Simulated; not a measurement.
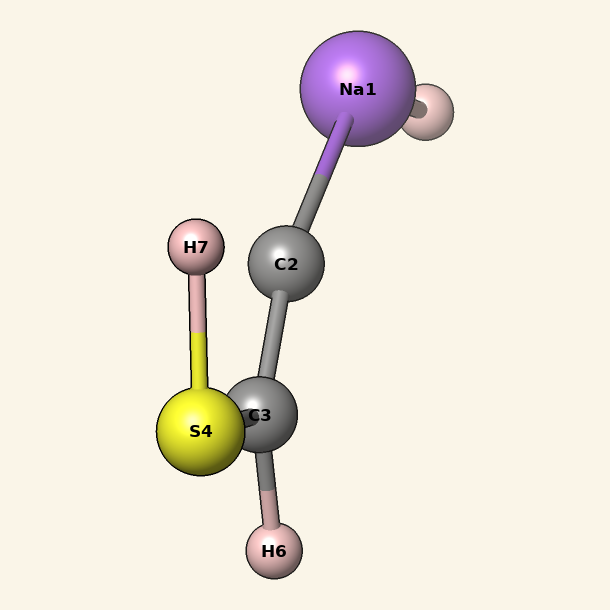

C3 lies behind S4. The molecule seen a little off the S4–C3 bond, S4 in front. Atoms fade into the background with distance from the viewer. The geometry was computed by an optimisation with PBE-D4/def2-SVP. No frequency run is at hand to confirm it as a minimum.

What is the torsion angle H7–S4–C3–C2? The sign is positive where the front bond must turn clockwise to cover the back bond.

Answer. 0°, synperiplanar (eclipsed).

The calculation behind this (7 atoms in its input) took 28 s of wall time on 2 threads of Arm Neoverse V2. The host was shared, so the time is rough. The program was a development build.
